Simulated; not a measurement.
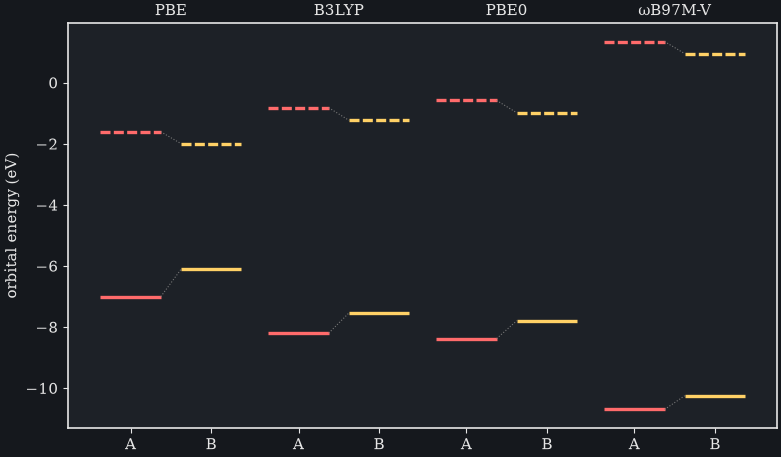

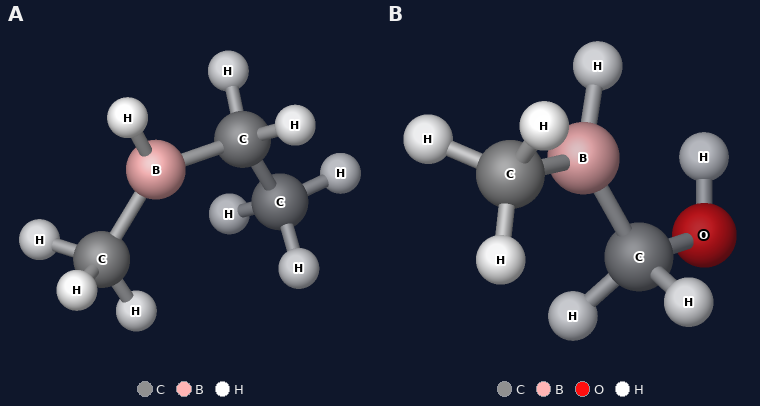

One change: A, C₃H₉B (SMILES CBCC), becomes B, C₂H₇BO (SMILES CBCO). CH₃ on C is replaced by OH. HOMO (solid) and LUMO (dashed) computed in def2-TZVPP at PBE0-D4/def2-TZVP geometries, both minima by their frequencies, gas phase. Empty levels above zero depend strongly on the basis.

Question: What does the change do to HOMO and LUMO?

Answer: PBE: the HOMO rises by 0.89 eV, the LUMO falls by 0.39 eV, and the separation goes from 5.40 to 4.12 eV. B3LYP: the HOMO rises by 0.66 eV, the LUMO falls by 0.41 eV, and the separation goes from 7.38 to 6.31 eV. PBE0: the HOMO rises by 0.59 eV, the LUMO falls by 0.40 eV, and the separation goes from 7.80 to 6.81 eV. ωB97M-V: the HOMO rises by 0.45 eV, the LUMO falls by 0.40 eV, and the separation goes from 12.04 to 11.20 eV.

Question: Do the functionals agree on the effect?

Answer: They agree on the direction for both levels; the HOMO shift lies between 0.45 and 0.89 eV and the LUMO shift between −0.41 and −0.39 eV, while the separations themselves differ by up to 7.1 eV between functionals.

Note: one conformer of each flexible molecule.
